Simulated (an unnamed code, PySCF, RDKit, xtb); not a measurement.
# CH7GeMgS+: from the formula to a structure, part 3 of 3

Only the formula CH7GeMgS+ is given (charge +1). Aim: find the structure of lowest free energy at 298.15 K, then its properties.

xtb, the unnamed code and PySCF; isolated molecules.

### 14 Density, orbitals and dipole (PBE0/def2-TZVPD)

Input file input.yaml:

```yaml
crystal:
  periodic: [false, false, false]
  atoms:
    - symbol: C
      position_ang: [0.712920, 0.453254, 2.192020]
    - symbol: Ge
      position_ang: [-0.017553, -0.643015, 0.782358]
    - symbol: Mg
      position_ang: [0.432352, -1.254290, -3.144082]
    - symbol: S
      position_ang: [1.115080, 0.096610, -1.152314]
    - symbol: H
      position_ang: [1.777544, 0.243483, 2.334382]
    - symbol: H
      position_ang: [0.182180, 0.219493, 3.123160]
    - symbol: H
      position_ang: [0.569648, 1.512696, 1.958593]
    - symbol: H
      position_ang: [0.297941, -2.139370, 0.828039]
    - symbol: H
      position_ang: [-1.452465, -0.344463, 0.346463]
    - symbol: H
      position_ang: [2.327811, -0.449646, -0.891896]
    - symbol: H
      position_ang: [-0.066101, -2.186252, -4.437280]
basis:
  gaussian:
    orbitals: def2-TZVPD
total_charge: 1
output: {forces: true, orbitals: {seedname: orbitals}}
hamiltonian:
  xc: pbe0
```

The run is started by

```
$ dft run input.yaml --threads 2 --pin off --max-ram 4350MiB --events-out events.jsonl --progress --plain --runs-dir runs
```

Output, cut to the lines that bear on the results:

```text
Warning: RAYON_NUM_THREADS=2 ignored (pool sized by the plan → 2); use --threads N
Functional definition: PBE0
  name "PBE0"
[...]
1580 factors; their error is unknown
[...]
mean field -73929.17214510 eV, -2716.8469653396 hartree, gradient 2.0e-5 eV, S^2 0.000000; 0 other end points of the search recorded, 0 dependent functions left out
[...]
reference -73929.17220172 eV, -2716.8469674206 hartree; 36, 36 occupied and 199, 199 virtual orbitals, 1580 factors
[...]
Atom 6 at     0.569648     1.512696     1.958593 Å, force     0.020949    -0.150584     0.030842 eV/Å
Atom 7 at     0.297941    -2.139370     0.828039 Å, force    -0.009903    -0.015825     0.008416 eV/Å
Atom 8 at    -1.452465    -0.344463     0.346463 Å, force    -0.020948     0.002271    -0.011680 eV/Å
Atom 9 at     2.327811    -0.449646    -0.891896 Å, force    -0.212697     0.040012    -0.064945 eV/Å
Atom 10 at    -0.066101    -2.186252    -4.437280 Å, force     0.009868     0.029916     0.041397 eV/Å
Dipole moment:     0.281742    -0.067188    -0.539405 e Å
```

Run time: 11 s. Hardware: 2 threads of Intel Xeon at 2.70GHz, shared host; peak memory 0.8 GiB.

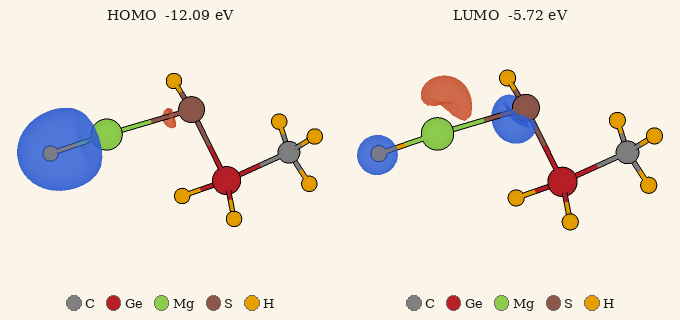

Frontier orbitals of this run, surfaces at ±0.2 Å^-3/2.

### 15 Frequencies after a tight-binding relaxation (GFN2-xTB)

Input file start.xyz:

```xyz
11
c092b
C      0.712920     0.453254     2.192020
Ge    -0.017553    -0.643015     0.782358
Mg     0.432352    -1.254290    -3.144082
S      1.115080     0.096610    -1.152314
H      1.777544     0.243483     2.334382
H      0.182180     0.219493     3.123160
H      0.569648     1.512696     1.958593
H      0.297941    -2.139370     0.828039
H     -1.452465    -0.344463     0.346463
H      2.327811    -0.449646    -0.891896
H     -0.066101    -2.186252    -4.437280
```

The run is started by

```
$ xtb start.xyz --gfn 2 --ohess tight --chrg 1
```

Output, cut to the lines that bear on the results:

```text
[...]
         ::                     SUMMARY                     ::
         :::::::::::::::::::::::::::::::::::::::::::::::::::::
         :: total energy             -11.037909152253 Eh    ::
         :: gradient norm              0.000244662898 Eh/a0 ::
         :: HOMO-LUMO gap              3.700135589633 eV    ::
         ::.................................................::
         :: SCC energy               -11.123353068774 Eh    ::
         :: -> isotropic ES            0.103986315814 Eh    ::
         :: -> anisotropic ES         -0.003054675932 Eh    ::
         :: -> anisotropic XC          0.003889150557 Eh    ::
         :: -> dispersion             -0.006005649914 Eh    ::
         :: repulsion energy           0.085443916521 Eh    ::
         :: add. restraining           0.000000000000 Eh    ::
         :: total charge               1.000000000000 e     ::
         :::::::::::::::::::::::::::::::::::::::::::::::::::::
[...]
          | TOTAL ENERGY              -11.037909152262 Eh   |
          | TOTAL ENTHALPY            -10.965375711514 Eh   |
          | TOTAL FREE ENERGY         -11.010937218152 Eh   |
          | GRADIENT NORM               0.000244648655 Eh/α |
[...]
```

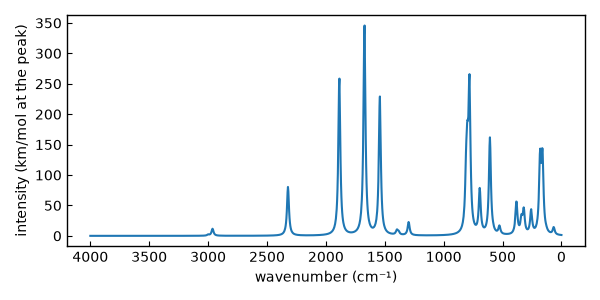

Harmonic infrared spectrum, unscaled, lines broadened by 10 cm⁻¹.

### 16 Electronic excitations (TD-PBE0/def2-SVPD)

An in-house driver calls PySCF's response routines at TD-PBE0/def2-SVPD; it has no typed input.

Output:

```text
coarse grid: 42448 points
cycle   1  E = -2716.2908520529  dE = -4.125e-01  |g| = 4.910e-01  |ddm| = 3.593e+00
cycle   2  E = -2716.2838100382  dE =  7.042e-03  |g| = 5.656e-01  |ddm| = 1.404e+00
cycle   3  E = -2716.3404017042  dE = -5.659e-02  |g| = 3.061e-02  |ddm| = 6.339e-01
cycle   4  E = -2716.3406979690  dE = -2.963e-04  |g| = 1.371e-02  |ddm| = 1.174e-01
cycle   5  E = -2716.3407513139  dE = -5.334e-05  |g| = 3.409e-03  |ddm| = 1.969e-02
cycle   6  E = -2716.3407545689  dE = -3.255e-06  |g| = 7.710e-04  |ddm| = 7.269e-03
final grid: 85128 points
cycle   7  E = -2716.3408068329  dE =  1.562e-08  |g| = 9.047e-04  |ddm| = 3.265e-03
cycle   8  E = -2716.3408067364  dE =  9.648e-08  |g| = 1.113e-03  |ddm| = 2.743e-03
cycle   9  E = -2716.3408070583  dE = -3.219e-07  |g| = 4.240e-05  |ddm| = 1.421e-03
cycle  10  E = -2716.3408070591  dE = -7.494e-10  |g| = 6.932e-06  |ddm| = 1.010e-04
converged SCF energy = -2716.3408070591

Static polarisability (au): isotropic 87.108, principal 70.184 79.379 111.760

Singlet excitations
state   eV       nm        f      main configurations
  1   5.6073    221.1   0.07037   H->L+1 0.66, H->L 0.30
  2   5.9276    209.2   0.19126   H->L 0.41, H->L+2 0.37, H->L+1 0.18
  3   6.1492    201.6   0.23745   H->L+2 0.57, H->L 0.19, H->L+1 0.10
  4   6.4220    193.1   0.02977   H-1->L 0.84
  5   6.6621    186.1   0.02352   H-1->L+1 0.58, H->L+3 0.25
  6   6.8105    182.0   0.02588   H->L+3 0.56, H-1->L+1 0.27, H->L+4 0.09
  7   7.0492    175.9   0.04328   H-2->L 0.86
  8   7.1346    173.8   0.24675   H->L+4 0.77, H->L+3 0.09

Triplet excitations (Tamm-Dancoff, eV): 4.3076 5.1792 5.3990
```

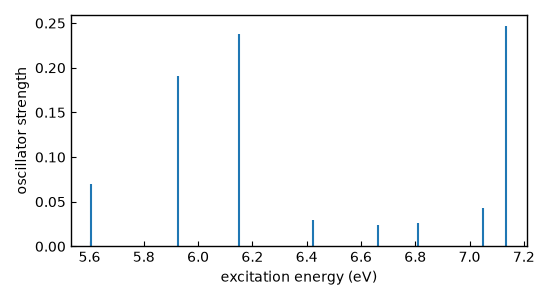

Vertical excitations as sticks.

The roots found:

| excited state | energy (eV) | strength |
| --- | --- | --- |
| 1 | 5.607 | 0.0704 |
| 2 | 5.928 | 0.1913 |
| 3 | 6.149 | 0.2374 |
| 4 | 6.422 | 0.0298 |
| 5 | 6.662 | 0.0235 |
| 6 | 6.811 | 0.0259 |
| 7 | 7.049 | 0.0433 |
| 8 | 7.135 | 0.2467 |

### 17 NMR shieldings (GIAO PBE0/pcSseg-1)

An in-house driver calls PySCF's response routines at GIAO PBE0/pcSseg-1; it has no typed input.

Output:

```text
coarse grid: 42448 points
cycle   1  E = -2716.4790799515  dE = -4.509e-01  |g| = 9.181e-01  |ddm| = 3.042e+00
cycle   2  E = -2716.4565945658  dE =  2.249e-02  |g| = 9.592e-01  |ddm| = 1.166e+00
cycle   3  E = -2716.5570445793  dE = -1.005e-01  |g| = 8.088e-02  |ddm| = 6.507e-01
cycle   4  E = -2716.5581071735  dE = -1.063e-03  |g| = 2.262e-02  |ddm| = 8.928e-02
cycle   5  E = -2716.5582453386  dE = -1.382e-04  |g| = 3.736e-03  |ddm| = 2.382e-02
cycle   6  E = -2716.5582485222  dE = -3.184e-06  |g| = 1.348e-03  |ddm| = 5.150e-03
final grid: 85128 points
cycle   7  E = -2716.5582954667  dE =  9.216e-08  |g| = 1.534e-03  |ddm| = 3.192e-03
cycle   8  E = -2716.5582951825  dE =  2.843e-07  |g| = 1.887e-03  |ddm| = 3.275e-03
cycle   9  E = -2716.5582960923  dE = -9.098e-07  |g| = 9.818e-05  |ddm| = 1.713e-03
cycle  10  E = -2716.5582960949  dE = -2.619e-09  |g| = 1.088e-05  |ddm| = 1.249e-04
cycle  11  E = -2716.5582960949  dE = -2.728e-11  |g| = 2.798e-06  |ddm| = 1.158e-05
converged SCF energy = -2716.5582960949

GIAO shielding tensors (ppm)
atom      isotropic    diamagn.    paramagn.     s11        s22        s33       span
  0 C      182.480     252.041     -69.561    168.340    185.115    193.985     25.645
  1 Ge    1356.620    2758.146   -1401.526   1166.524   1425.755   1477.580    311.057
  2 Mg     512.793     708.707    -195.914    414.660    417.362    706.358    291.698
  3 S      743.803    1059.083    -315.281    675.142    718.718    837.548    162.407
  4 H       29.987      28.259       1.729     24.813     27.575     37.574     12.761
  5 H       30.035      26.997       3.038     24.462     26.032     39.612     15.150
  6 H       29.842      29.446       0.396     24.551     27.351     37.625     13.074
  7 H       25.655      28.476      -2.820     18.401     21.953     36.612     18.211
  8 H       25.840      28.697      -2.857     18.919     21.841     36.759     17.841
  9 H       29.472      28.864       0.608     21.576     25.375     41.465     19.889
 10 H       25.662      25.400       0.262     22.710     22.826     31.449      8.739
```

Isotropic shieldings, averaged over atoms that the bond graph makes equivalent (absolute, not shifts):

| atoms | shielding (ppm) |
| --- | --- |
| C1 | 182.5 |
| Ge2 | 1356.6 |
| Mg3 | 512.8 |
| S4 | 743.8 |
| H5, H6, H7 | 29.95 |
| H8, H9 | 25.75 |
| H10 | 29.47 |
| H11 | 25.66 |

### 18 One electron fewer at the same geometry (PBE0/def2-TZVPD)

input.yaml, as its differences from that of step 14:

```diff
@@ -26,7 +26,5 @@
 basis:
-  gaussian:
-    orbitals: def2-TZVPD
-total_charge: 1
-output: {forces: true, orbitals: {seedname: orbitals}}
-hamiltonian:
-  xc: pbe0
+  gaussian: {orbitals: def2-TZVPD}
+total_charge: 2
+magnetization: {spin_polarized: true, initial_magnetization: 1}
+hamiltonian: {xc: {name: PBE0}}
```

The run is started by

```
$ dft run input.yaml --threads 2 --pin off --max-ram 4350MiB --events-out events.jsonl --progress --plain --runs-dir runs
```

Output, cut to the lines that bear on the results:

```text
Warning: RAYON_NUM_THREADS=2 ignored (pool sized by the plan → 2); use --threads N
[... 2 set-up lines as earlier in the session ...]
[...]
1580 factors; their error is unknown
[...]
mean field -73915.01551135 eV, -2716.3267186453 hartree, gradient 5.5e-5 eV, S^2 0.772798; 2 other end points of the search recorded, 0 dependent functions left out
reference -73915.01556750 eV, -2716.3267207085 hartree; 36, 35 occupied and 199, 200 virtual orbitals, 1580 factors
Total energy: -73915.01556750 eV, -2716.3267207085 hartree
```

Wall time 26 s (2 threads of Intel Xeon at 2.70GHz, shared host); peak memory 1 GiB.

Difference from the parent: 14.16 eV.

### 19 One electron more at the same geometry (PBE0/def2-TZVPD)

Input file input.yaml:

```yaml
basis:
  gaussian:
    orbitals: def2-TZVPD
crystal:
  periodic: [false, false, false]
  atoms:
    - {symbol: C, position_ang: [0.712920, 0.453254, 2.192020]}
    - {symbol: Ge, position_ang: [-0.017553, -0.643015, 0.782358]}
    - {symbol: Mg, position_ang: [0.432352, -1.254290, -3.144082]}
    - {symbol: S, position_ang: [1.115080, 0.096610, -1.152314]}
    - {symbol: H, position_ang: [1.777544, 0.243483, 2.334382]}
    - {symbol: H, position_ang: [0.182180, 0.219493, 3.123160]}
    - {symbol: H, position_ang: [0.569648, 1.512696, 1.958593]}
    - {symbol: H, position_ang: [0.297941, -2.139370, 0.828039]}
    - {symbol: H, position_ang: [-1.452465, -0.344463, 0.346463]}
    - {symbol: H, position_ang: [2.327811, -0.449646, -0.891896]}
    - {symbol: H, position_ang: [-0.066101, -2.186252, -4.437280]}
magnetization:
  spin_polarized: true
  initial_magnetization: 1
hamiltonian:
  xc: pbe0
scf:
  lower_state_search: off
```

The run is started by

```
$ dft run input.yaml --threads 2 --pin off --max-ram 4350MiB --events-out events.jsonl --progress --plain --runs-dir runs
```

Output, cut to the lines that bear on the results:

```text
Warning: RAYON_NUM_THREADS=2 ignored (pool sized by the plan → 2); use --threads N
[... 2 set-up lines as earlier in the session ...]
[...]
1580 factors; their error is unknown
[...]
mean field -73933.49982243 eV, -2717.0060045484 hartree, gradient 5.7e-6 eV, S^2 0.753586; 0 other end points of the search recorded, 0 dependent functions left out
reference -73933.49988660 eV, -2717.0060069065 hartree; 37, 36 occupied and 198, 199 virtual orbitals, 1580 factors
Total energy: -73933.49988660 eV, -2717.0060069065 hartree
Checks for a lower state left out: stability, starts, cluster_reference, orbital_swaps, neighbouring_geometries, increment
```

It took 16 s on 2 threads of Intel Xeon at 2.70GHz, shared host; peak memory 0.88 GiB.

Parent less the species with the added electron: 4.33 eV.

### 20 The triplet at the same geometry (PBE0/def2-TZVPD)

input.yaml, as its differences from that of step 19:

```diff
@@ -17,8 +17,7 @@
     - {symbol: H, position_ang: [-0.066101, -2.186252, -4.437280]}
+total_charge: 1
 magnetization:
   spin_polarized: true
-  initial_magnetization: 1
+  initial_magnetization: 2
 hamiltonian:
-  xc: pbe0
-scf:
-  lower_state_search: off
+  xc: {name: PBE0}
```

The run is started by

```
$ dft run input.yaml --threads 2 --pin off --max-ram 4350MiB --events-out events.jsonl --progress --plain --runs-dir runs
```

Output, cut to the lines that bear on the results:

```text
Warning: RAYON_NUM_THREADS=2 ignored (pool sized by the plan → 2); use --threads N
[... 2 set-up lines as earlier in the session ...]
[...]
1580 factors; their error is unknown
[...]
mean field -73924.74676799 eV, -2716.6843357306 hartree, gradient 1.6e-5 eV, S^2 2.001426; 4 other end points of the search recorded, 0 dependent functions left out
reference -73924.74682089 eV, -2716.6843376746 hartree; 37, 35 occupied and 198, 200 virtual orbitals, 1580 factors
Total energy: -73924.74682089 eV, -2716.6843376746 hartree
```

Wall time 26 s (2 threads of Intel Xeon at 2.70GHz, shared host); peak memory 1 GiB.

It lies 4.43 eV above the singlet.

### 21 Outcome

The summary covers parts 1 to 3.

| quantity | value |
| --- | --- |
| lowest structure found | [CH3][GeH2][SH+][MgH], singlet, C1 |
| next finalist | [CH3][GeH2][SH+][MgH], singlet, 0.7 kcal/mol higher in G |
| share at equilibrium, among the finalists | 77.2 % |
| funnel | 56 starts, 50 minima at GFN2-xTB, 19 screening runs, 1 rescued, 5 relaxed, 3 ranked |
| harmonic wavenumbers, lowest and highest (PBE0-D3(BJ)/pcseg-1) | 29 and 3210 cm⁻¹ |
| rotational constants, same geometry | 0.2319, 0.03809, 0.03356 cm⁻¹ |
| HOMO energy (PBE0/def2-TZVPD) | -12.09 eV |
| LUMO energy (PBE0/def2-TZVPD) | -5.72 eV |
| HOMO–LUMO gap (PBE0/def2-TZVPD) | 6.37 eV |
| lowest excitation (TD-PBE0/def2-SVPD) | 5.61 eV (f = 0.070) |
| strongest of the states computed, same level | 7.13 eV (f = 0.247) |
| lowest triplet excitation, same level, Tamm-Dancoff | 4.31 eV |
| vertical ionisation energy | 14.16 eV |
| vertical recombination energy (electron added) | 4.33 eV |
| vertical triplet less singlet | +4.43 eV |

What this shows: The search ends on `[CH3][GeH2][SH+][MgH]`. The next finalist is drawn with the same bonds, or is the same ion pair with the metal elsewhere. At 0.7 kcal/mol the two aren't resolved. HF/STO-3G, r2SCAN-D4/def2-SVP, PBE0-D3(BJ)/pcseg-1, HF/def2-SVP and MP2/def2-SVP already put its bonding pattern lowest among the structures in one piece; GFN2-xTB favours the singlet [CH4][MgH][SH][GeH] ‡ (c064a, not a finalist). 3 minima inside the window were never screened. The search is not exhaustive (a finite list of starts, one conformer a finalist), so a lower isomer can't be ruled out. Patterns outside the rules of the enumeration were met only by chance. Bonds to the alkali or alkaline-earth atom are largely ionic, and its place along soft bends is ill-defined.

‡ marks the bonded skeleton alone, with all bonds drawn single: no Lewis structure was assigned that passes a check against the bond lengths.
